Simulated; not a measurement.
Molecular dynamics of SiNH6 (part 1 of 3)

SiNH6, multiplicity 2, computed with UKS LDA/def2-SVP.

It belongs to a series of runs on one base structure; here: dynamics from the highest image of the converged band.

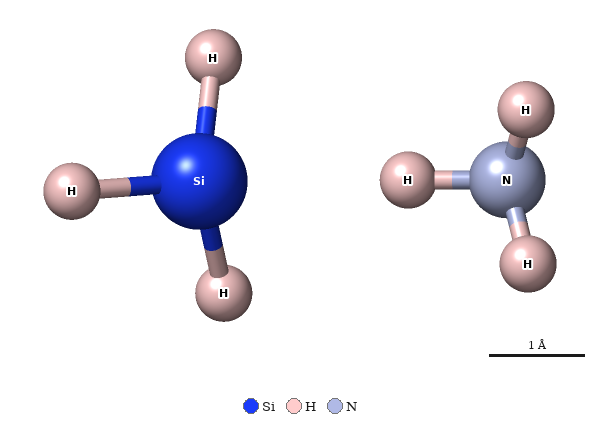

Fig. 1: The input geometry (ball-and-stick view, seen at a tilt). Bond lengths as drawn: H–N 1.03 to 1.04 Å and H–Si 1.51 Å.

**Summary**

```csv
quantity,value
outcome,finished
mean temperature over the second half,436 K
trajectory,"200 steps, 100 fs"
ensemble,nve
temperature in the input,300.0 K
time step,0.5 fs
potential energy (last step),−9413.8787 eV
mean-field energy (last step),−9413.8787 eV
⟨S²⟩ (last step),0.751
largest force (length of the vector) (last step),1.147 eV/Å
hardware,"1 thread of Arm Neoverse V2, 24 GiB of memory available, shared host"
wall time,3.1 min
peak memory,0.1 GiB
```

**Notes**

So short a trajectory is not equilibrated.

**Input**
```yaml
crystal:
  periodic: [false, false, false]
  atoms:
    - { symbol: Si, position_ang: [-0.115223, 0.193457, -0.175006] }
    - { symbol: H, position_ang: [0.039638, -0.011241, 2.171826] }
    - { symbol: H, position_ang: [1.373775, 0.215825, -0.393311] }
    - { symbol: H, position_ang: [-0.820855, 1.194614, -1.05129] }
    - { symbol: H, position_ang: [-0.675893, -1.192049, -0.353479] }
    - { symbol: "N", position_ang: [0.248429, -0.354815, 3.135885] }
    - { symbol: H, position_ang: [-0.678852, -0.514328, 3.559747] }
    - { symbol: H, position_ang: [0.630382, 0.468536, 3.627026] }
magnetization:
  spin_polarized: true
  initial_magnetization: 1
basis:
  gaussian: { orbitals: def2-SVP }
hamiltonian:
  xc: lda
md:
  timestep: 0.5
  n_steps: 200
  ensemble: nve
  temperature: 300.0
  initial_velocities: maxwell_boltzmann
  seed: 3973
```

Launched with:
```bash
dft run input.yaml --threads 1 --pin off --max-ram 2048MiB --backend cpu --events-out ev --progress --plain --runs-dir out
```

**Output**
```
Engine: dft, aarch64-unknown-linux-gnu
Functional definition: SPW92
  exchange = slater_x
  correlation = pw_c
716 factors; their error is unknown
mean field evaluation 1: about -9406.5332 eV, gradient 4.2e1 eV
mean field evaluation 2: about -9342.0598 eV, gradient 8.8e1 eV
mean field evaluation 4: about -9413.6232 eV, gradient 7.5e0 eV
mean field evaluation 8: about -9413.9150 eV, gradient 2.7e-1 eV
mean field evaluation 16: about -9413.8665 eV, gradient 1.1e-4 eV
mean field -9413.86647237 eV, -345.9532119118 hartree, gradient 2.8e-5 eV, S^2 0.751317; 1 other end points of the search recorded, 0 dependent functions left out
the calculation of the forces begins
reference -9413.86650448 eV, -345.9532130918 hartree; 14, 13 occupied and 48, 49 virtual orbitals, 716 factors
md step     0: t =     0.00 fs  T =   300.0 K  F+E_penalty+E_count = -9413.86647237 eV  E_kin = 0.232668 eV  conserved = -9413.63380437 eV  (39 SCF iters)
these checks for a lower state are left out or cut short: starts, cluster_reference, orbital_swaps, neighbouring_geometries, increment
716 factors; their error is unknown
mean field -9413.85951716 eV, -345.9529563125 hartree, gradient 2.3e-5 eV, S^2 0.751320; 0 other end points of the search recorded, 0 dependent functions left out
the calculation of the forces begins
reference -9413.85954927 eV, -345.9529574924 hartree; 14, 13 occupied and 48, 49 virtual orbitals, 716 factors
md step     1: t =     0.50 fs  T =   291.2 K  F+E_penalty+E_count = -9413.85951716 eV  E_kin = 0.225837 eV  conserved = -9413.63368016 eV  (28 SCF iters)
[... from here on the SCF iterations and repeated set-up lines of each step are left out, up to the last step ...]
md step     2: t =     1.00 fs  T =   266.8 K  F+E_penalty+E_count = -9413.84034088 eV  E_kin = 0.206954 eV  conserved = -9413.63338653 eV  (28 SCF iters)
md step     3: t =     1.50 fs  T =   232.7 K  F+E_penalty+E_count = -9413.81345917 eV  E_kin = 0.180452 eV  conserved = -9413.63300694 eV  (28 SCF iters)
md step     4: t =     2.00 fs  T =   196.1 K  F+E_penalty+E_count = -9413.78473772 eV  E_kin = 0.152083 eV  conserved = -9413.63265494 eV  (28 SCF iters)
md step     5: t =     2.50 fs  T =   164.0 K  F+E_penalty+E_count = -9413.75963839 eV  E_kin = 0.127212 eV  conserved = -9413.63242635 eV  (28 SCF iters)
md step     6: t =     3.00 fs  T =   141.0 K  F+E_penalty+E_count = -9413.74174125 eV  E_kin = 0.109386 eV  conserved = -9413.63235515 eV  (28 SCF iters)
md step     7: t =     3.50 fs  T =   128.7 K  F+E_penalty+E_count = -9413.73220410 eV  E_kin = 0.099797 eV  conserved = -9413.63240672 eV  (28 SCF iters)
md step     8: t =     4.00 fs  T =   126.0 K  F+E_penalty+E_count = -9413.73025733 eV  E_kin = 0.097745 eV  conserved = -9413.63251275 eV  (28 SCF iters)
md step     9: t =     4.50 fs  T =   131.0 K  F+E_penalty+E_count = -9413.73423177 eV  E_kin = 0.101617 eV  conserved = -9413.63261519 eV  (28 SCF iters)
md step    10: t =     5.00 fs  T =   141.5 K  F+E_penalty+E_count = -9413.74246334 eV  E_kin = 0.109774 eV  conserved = -9413.63268918 eV  (28 SCF iters)
md step    11: t =     5.50 fs  T =   156.0 K  F+E_penalty+E_count = -9413.75370769 eV  E_kin = 0.120967 eV  conserved = -9413.63274058 eV  (28 SCF iters)
md step    12: t =     6.00 fs  T =   173.1 K  F+E_penalty+E_count = -9413.76707915 eV  E_kin = 0.134288 eV  conserved = -9413.63279098 eV  (28 SCF iters)
md step    13: t =     6.50 fs  T =   191.9 K  F+E_penalty+E_count = -9413.78173129 eV  E_kin = 0.148868 eV  conserved = -9413.63286293 eV  (28 SCF iters)
md step    14: t =     7.00 fs  T =   210.9 K  F+E_penalty+E_count = -9413.79650995 eV  E_kin = 0.163540 eV  conserved = -9413.63297031 eV  (27 SCF iters)
md step    15: t =     7.50 fs  T =   227.7 K  F+E_penalty+E_count = -9413.80974207 eV  E_kin = 0.176629 eV  conserved = -9413.63311288 eV  (28 SCF iters)
md step    16: t =     8.00 fs  T =   239.8 K  F+E_penalty+E_count = -9413.81925791 eV  E_kin = 0.185988 eV  conserved = -9413.63326985 eV  (28 SCF iters)
md step    17: t =     8.50 fs  T =   244.1 K  F+E_penalty+E_count = -9413.82271225 eV  E_kin = 0.189309 eV  conserved = -9413.63340367 eV  (28 SCF iters)
md step    18: t =     9.00 fs  T =   238.2 K  F+E_penalty+E_count = -9413.81819211 eV  E_kin = 0.184729 eV  conserved = -9413.63346291 eV  (28 SCF iters)
md step    19: t =     9.50 fs  T =   221.3 K  F+E_penalty+E_count = -9413.80502618 eV  E_kin = 0.171631 eV  conserved = -9413.63339483 eV  (28 SCF iters)
md step    20: t =    10.00 fs  T =   195.2 K  F+E_penalty+E_count = -9413.78456505 eV  E_kin = 0.151393 eV  conserved = -9413.63317230 eV  (27 SCF iters)
md step    21: t =    10.50 fs  T =   164.7 K  F+E_penalty+E_count = -9413.76054563 eV  E_kin = 0.127725 eV  conserved = -9413.63282050 eV  (28 SCF iters)
md step    22: t =    11.00 fs  T =   136.9 K  F+E_penalty+E_count = -9413.73863476 eV  E_kin = 0.106204 eV  conserved = -9413.63243113 eV  (28 SCF iters)
md step    23: t =    11.50 fs  T =   119.7 K  F+E_penalty+E_count = -9413.72497565 eV  E_kin = 0.092835 eV  conserved = -9413.63214068 eV  (28 SCF iters)
md step    24: t =    12.00 fs  T =   118.7 K  F+E_penalty+E_count = -9413.72409197 eV  E_kin = 0.092021 eV  conserved = -9413.63207089 eV  (28 SCF iters)
md step    25: t =    12.50 fs  T =   135.1 K  F+E_penalty+E_count = -9413.73705028 eV  E_kin = 0.104788 eV  conserved = -9413.63226187 eV  (28 SCF iters)
md step    26: t =    13.00 fs  T =   165.3 K  F+E_penalty+E_count = -9413.76086461 eV  E_kin = 0.128218 eV  conserved = -9413.63264645 eV  (28 SCF iters)
md step    27: t =    13.50 fs  T =   201.7 K  F+E_penalty+E_count = -9413.78951651 eV  E_kin = 0.156430 eV  conserved = -9413.63308637 eV  (39 SCF iters)
md step    28: t =    14.00 fs  T =   235.5 K  F+E_penalty+E_count = -9413.81605955 eV  E_kin = 0.182617 eV  conserved = -9413.63344270 eV  (28 SCF iters)
md step    29: t =    14.50 fs  T =   259.3 K  F+E_penalty+E_count = -9413.83477013 eV  E_kin = 0.201140 eV  conserved = -9413.63362996 eV  (28 SCF iters)
md step    30: t =    15.00 fs  T =   269.3 K  F+E_penalty+E_count = -9413.84250810 eV  E_kin = 0.208876 eV  conserved = -9413.63363187 eV  (28 SCF iters)
md step    31: t =    15.50 fs  T =   265.0 K  F+E_penalty+E_count = -9413.83902782 eV  E_kin = 0.205543 eV  conserved = -9413.63348450 eV  (28 SCF iters)
md step    32: t =    16.00 fs  T =   249.1 K  F+E_penalty+E_count = -9413.82646889 eV  E_kin = 0.193221 eV  conserved = -9413.63324828 eV  (27 SCF iters)
md step    33: t =    16.50 fs  T =   226.2 K  F+E_penalty+E_count = -9413.80843042 eV  E_kin = 0.175446 eV  conserved = -9413.63298471 eV  (28 SCF iters)
md step    34: t =    17.00 fs  T =   201.4 K  F+E_penalty+E_count = -9413.78897471 eV  E_kin = 0.156225 eV  conserved = -9413.63274974 eV  (28 SCF iters)
md step    35: t =    17.50 fs  T =   179.4 K  F+E_penalty+E_count = -9413.77174638 eV  E_kin = 0.139163 eV  conserved = -9413.63258315 eV  (28 SCF iters)
md step    36: t =    18.00 fs  T =   163.5 K  F+E_penalty+E_count = -9413.75933589 eV  E_kin = 0.126831 eV  conserved = -9413.63250515 eV  (28 SCF iters)
md step    37: t =    18.50 fs  T =   155.3 K  F+E_penalty+E_count = -9413.75296228 eV  E_kin = 0.120450 eV  conserved = -9413.63251184 eV  (28 SCF iters)
md step    38: t =    19.00 fs  T =   154.7 K  F+E_penalty+E_count = -9413.75254286 eV  E_kin = 0.119969 eV  conserved = -9413.63257435 eV  (28 SCF iters)
md step    39: t =    19.50 fs  T =   160.5 K  F+E_penalty+E_count = -9413.75714410 eV  E_kin = 0.124496 eV  conserved = -9413.63264829 eV  (28 SCF iters)
md step    40: t =    20.00 fs  T =   171.4 K  F+E_penalty+E_count = -9413.76565214 eV  E_kin = 0.132956 eV  conserved = -9413.63269585 eV  (28 SCF iters)
md step    41: t =    20.50 fs  T =   186.5 K  F+E_penalty+E_count = -9413.77732486 eV  E_kin = 0.144613 eV  conserved = -9413.63271149 eV  (28 SCF iters)
md step    42: t =    21.00 fs  T =   205.2 K  F+E_penalty+E_count = -9413.79185195 eV  E_kin = 0.159120 eV  conserved = -9413.63273173 eV  (28 SCF iters)
md step    43: t =    21.50 fs  T =   226.9 K  F+E_penalty+E_count = -9413.80880239 eV  E_kin = 0.175990 eV  conserved = -9413.63281228 eV  (28 SCF iters)
md step    44: t =    22.00 fs  T =   249.9 K  F+E_penalty+E_count = -9413.82681089 eV  E_kin = 0.193828 eV  conserved = -9413.63298292 eV  (28 SCF iters)
md step    45: t =    22.50 fs  T =   270.7 K  F+E_penalty+E_count = -9413.84316895 eV  E_kin = 0.209954 eV  conserved = -9413.63321524 eV  (28 SCF iters)
md step    46: t =    23.00 fs  T =   284.8 K  F+E_penalty+E_count = -9413.85428339 eV  E_kin = 0.220852 eV  conserved = -9413.63343157 eV  (27 SCF iters)
md step    47: t =    23.50 fs  T =   287.9 K  F+E_penalty+E_count = -9413.85685674 eV  E_kin = 0.223308 eV  conserved = -9413.63354909 eV  (28 SCF iters)
md step    48: t =    24.00 fs  T =   278.0 K  F+E_penalty+E_count = -9413.84915687 eV  E_kin = 0.215639 eV  conserved = -9413.63351809 eV  (28 SCF iters)
md step    49: t =    24.50 fs  T =   255.9 K  F+E_penalty+E_count = -9413.83178410 eV  E_kin = 0.198445 eV  conserved = -9413.63333900 eV  (28 SCF iters)
md step    50: t =    25.00 fs  T =   225.2 K  F+E_penalty+E_count = -9413.80769470 eV  E_kin = 0.174647 eV  conserved = -9413.63304806 eV  (28 SCF iters)
md step    51: t =    25.50 fs  T =   192.0 K  F+E_penalty+E_count = -9413.78160859 eV  E_kin = 0.148901 eV  conserved = -9413.63270729 eV  (28 SCF iters)
md step    52: t =    26.00 fs  T =   163.3 K  F+E_penalty+E_count = -9413.75900561 eV  E_kin = 0.126614 eV  conserved = -9413.63239170 eV  (28 SCF iters)
md step    53: t =    26.50 fs  T =   145.4 K  F+E_penalty+E_count = -9413.74491928 eV  E_kin = 0.112742 eV  conserved = -9413.63217764 eV  (28 SCF iters)
md step    54: t =    27.00 fs  T =   142.6 K  F+E_penalty+E_count = -9413.74273511 eV  E_kin = 0.110610 eV  conserved = -9413.63212511 eV  (28 SCF iters)
md step    55: t =    27.50 fs  T =   156.0 K  F+E_penalty+E_count = -9413.75327476 eV  E_kin = 0.121019 eV  conserved = -9413.63225607 eV  (39 SCF iters)
md step    56: t =    28.00 fs  T =   183.0 K  F+E_penalty+E_count = -9413.77448869 eV  E_kin = 0.141950 eV  conserved = -9413.63253900 eV  (28 SCF iters)
md step    57: t =    28.50 fs  T =   218.0 K  F+E_penalty+E_count = -9413.80197278 eV  E_kin = 0.169080 eV  conserved = -9413.63289244 eV  (28 SCF iters)
md step    58: t =    29.00 fs  T =   254.0 K  F+E_penalty+E_count = -9413.83023745 eV  E_kin = 0.197026 eV  conserved = -9413.63321193 eV  (27 SCF iters)
md step    59: t =    29.50 fs  T =   284.8 K  F+E_penalty+E_count = -9413.85430802 eV  E_kin = 0.220896 eV  conserved = -9413.63341189 eV  (27 SCF iters)
md step    60: t =    30.00 fs  T =   306.3 K  F+E_penalty+E_count = -9413.87101851 eV  E_kin = 0.237555 eV  conserved = -9413.63346367 eV  (27 SCF iters)
md step    61: t =    30.50 fs  T =   317.2 K  F+E_penalty+E_count = -9413.87944591 eV  E_kin = 0.246043 eV  conserved = -9413.63340308 eV  (27 SCF iters)
md step    62: t =    31.00 fs  T =   318.6 K  F+E_penalty+E_count = -9413.88037512 eV  E_kin = 0.247072 eV  conserved = -9413.63330294 eV  (27 SCF iters)
md step    63: t =    31.50 fs  T =   312.1 K  F+E_penalty+E_count = -9413.87524101 eV  E_kin = 0.242026 eV  conserved = -9413.63321530 eV  (27 SCF iters)
md step    64: t =    32.00 fs  T =   299.4 K  F+E_penalty+E_count = -9413.86532711 eV  E_kin = 0.232182 eV  conserved = -9413.63314522 eV  (27 SCF iters)
md step    65: t =    32.50 fs  T =   281.9 K  F+E_penalty+E_count = -9413.85168058 eV  E_kin = 0.218621 eV  conserved = -9413.63305959 eV  (28 SCF iters)
md step    66: t =    33.00 fs  T =   261.3 K  F+E_penalty+E_count = -9413.83559572 eV  E_kin = 0.202669 eV  conserved = -9413.63292679 eV  (28 SCF iters)
md step    67: t =    33.50 fs  T =   240.2 K  F+E_penalty+E_count = -9413.81907781 eV  E_kin = 0.186328 eV  conserved = -9413.63274973 eV  (27 SCF iters)
md step    68: t =    34.00 fs  T =   222.1 K  F+E_penalty+E_count = -9413.80481061 eV  E_kin = 0.172245 eV  conserved = -9413.63256575 eV  (27 SCF iters)
md step    69: t =    34.50 fs  T =   210.4 K  F+E_penalty+E_count = -9413.79560308 eV  E_kin = 0.163179 eV  conserved = -9413.63242428 eV  (27 SCF iters)
md step    70: t =    35.00 fs  T =   207.9 K  F+E_penalty+E_count = -9413.79363372 eV  E_kin = 0.161271 eV  conserved = -9413.63236273 eV  (27 SCF iters)
md step    71: t =    35.50 fs  T =   215.9 K  F+E_penalty+E_count = -9413.79985576 eV  E_kin = 0.167461 eV  conserved = -9413.63239493 eV  (27 SCF iters)
md step    72: t =    36.00 fs  T =   233.7 K  F+E_penalty+E_count = -9413.81375548 eV  E_kin = 0.181243 eV  conserved = -9413.63251255 eV  (28 SCF iters)
md step    73: t =    36.50 fs  T =   258.9 K  F+E_penalty+E_count = -9413.83346015 eV  E_kin = 0.200767 eV  conserved = -9413.63269306 eV  (28 SCF iters)
md step    74: t =    37.00 fs  T =   287.8 K  F+E_penalty+E_count = -9413.85608828 eV  E_kin = 0.223182 eV  conserved = -9413.63290639 eV  (28 SCF iters)
md step    75: t =    37.50 fs  T =   316.1 K  F+E_penalty+E_count = -9413.87823848 eV  E_kin = 0.245120 eV  conserved = -9413.63311820 eV  (28 SCF iters)
md step    76: t =    38.00 fs  T =   339.5 K  F+E_penalty+E_count = -9413.89656028 eV  E_kin = 0.263269 eV  conserved = -9413.63329098 eV  (27 SCF iters)
md step    77: t =    38.50 fs  T =   354.6 K  F+E_penalty+E_count = -9413.90837213 eV  E_kin = 0.274985 eV  conserved = -9413.63338728 eV  (28 SCF iters)
md step    78: t =    39.00 fs  T =   359.6 K  F+E_penalty+E_count = -9413.91224843 eV  E_kin = 0.278867 eV  conserved = -9413.63338111 eV  (27 SCF iters)
md step    79: t =    39.50 fs  T =   354.8 K  F+E_penalty+E_count = -9413.90840359 eV  E_kin = 0.275131 eV  conserved = -9413.63327256 eV  (28 SCF iters)
md step    80: t =    40.00 fs  T =   342.4 K  F+E_penalty+E_count = -9413.89866668 eV  E_kin = 0.265572 eV  conserved = -9413.63309469 eV  (28 SCF iters)
md step    81: t =    40.50 fs  T =   326.3 K  F+E_penalty+E_count = -9413.88595847 eV  E_kin = 0.253058 eV  conserved = -9413.63290067 eV  (28 SCF iters)
md step    82: t =    41.00 fs  T =   310.4 K  F+E_penalty+E_count = -9413.87345713 eV  E_kin = 0.240718 eV  conserved = -9413.63273907 eV  (28 SCF iters)
md step    83: t =    41.50 fs  T =   298.1 K  F+E_penalty+E_count = -9413.86384145 eV  E_kin = 0.231208 eV  conserved = -9413.63263300 eV  (28 SCF iters)
md step    84: t =    42.00 fs  T =   291.8 K  F+E_penalty+E_count = -9413.85892380 eV  E_kin = 0.226344 eV  conserved = -9413.63257964 eV  (27 SCF iters)
md step    85: t =    42.50 fs  T =   292.8 K  F+E_penalty+E_count = -9413.85966125 eV  E_kin = 0.227090 eV  conserved = -9413.63257116 eV  (27 SCF iters)
md step    86: t =    43.00 fs  T =   301.3 K  F+E_penalty+E_count = -9413.86626556 eV  E_kin = 0.233657 eV  conserved = -9413.63260866 eV  (27 SCF iters)
md step    87: t =    43.50 fs  T =   316.6 K  F+E_penalty+E_count = -9413.87820208 eV  E_kin = 0.245504 eV  conserved = -9413.63269800 eV  (27 SCF iters)
md step    88: t =    44.00 fs  T =   336.9 K  F+E_penalty+E_count = -9413.89412035 eV  E_kin = 0.261284 eV  conserved = -9413.63283651 eV  (28 SCF iters)
md step    89: t =    44.50 fs  T =   359.6 K  F+E_penalty+E_count = -9413.91190412 eV  E_kin = 0.278899 eV  conserved = -9413.63300519 eV  (28 SCF iters)
md step    90: t =    45.00 fs  T =   381.4 K  F+E_penalty+E_count = -9413.92895484 eV  E_kin = 0.295782 eV  conserved = -9413.63317275 eV  (27 SCF iters)
md step    91: t =    45.50 fs  T =   398.9 K  F+E_penalty+E_count = -9413.94265480 eV  E_kin = 0.309347 eV  conserved = -9413.63330737 eV  (27 SCF iters)
md step    92: t =    46.00 fs  T =   409.3 K  F+E_penalty+E_count = -9413.95085508 eV  E_kin = 0.317469 eV  conserved = -9413.63338588 eV  (27 SCF iters)
md step    93: t =    46.50 fs  T =   411.1 K  F+E_penalty+E_count = -9413.95225632 eV  E_kin = 0.318861 eV  conserved = -9413.63339569 eV  (27 SCF iters)
md step    94: t =    47.00 fs  T =   404.0 K  F+E_penalty+E_count = -9413.94663456 eV  E_kin = 0.313304 eV  conserved = -9413.63333058 eV  (27 SCF iters)
md step    95: t =    47.50 fs  T =   389.1 K  F+E_penalty+E_count = -9413.93493878 eV  E_kin = 0.301746 eV  conserved = -9413.63319303 eV  (26 SCF iters)
md step    96: t =    48.00 fs  T =   369.1 K  F+E_penalty+E_count = -9413.91927359 eV  E_kin = 0.286282 eV  conserved = -9413.63299195 eV  (27 SCF iters)
md step    97: t =    48.50 fs  T =   348.2 K  F+E_penalty+E_count = -9413.90276140 eV  E_kin = 0.270014 eV  conserved = -9413.63274758 eV  (27 SCF iters)
md step    98: t =    49.00 fs  T =   331.0 K  F+E_penalty+E_count = -9413.88919886 eV  E_kin = 0.256698 eV  conserved = -9413.63250046 eV  (27 SCF iters)
md step    99: t =    49.50 fs  T =   322.5 K  F+E_penalty+E_count = -9413.88239706 eV  E_kin = 0.250085 eV  conserved = -9413.63231205 eV  (27 SCF iters)
md step   100: t =    50.00 fs  T =   326.2 K  F+E_penalty+E_count = -9413.88521388 eV  E_kin = 0.252966 eV  conserved = -9413.63224813 eV  (27 SCF iters)
md step   101: t =    50.50 fs  T =   343.2 K  F+E_penalty+E_count = -9413.89854837 eV  E_kin = 0.266203 eV  conserved = -9413.63234496 eV  (27 SCF iters)
md step   102: t =    51.00 fs  T =   371.6 K  F+E_penalty+E_count = -9413.92080575 eV  E_kin = 0.288226 eV  conserved = -9413.63257981 eV  (27 SCF iters)
md step   103: t =    51.50 fs  T =   406.7 K  F+E_penalty+E_count = -9413.94825759 eV  E_kin = 0.315383 eV  conserved = -9413.63287416 eV  (27 SCF iters)
md step   104: t =    52.00 fs  T =   442.4 K  F+E_penalty+E_count = -9413.97624060 eV  E_kin = 0.343107 eV  conserved = -9413.63313315 eV  (27 SCF iters)
```
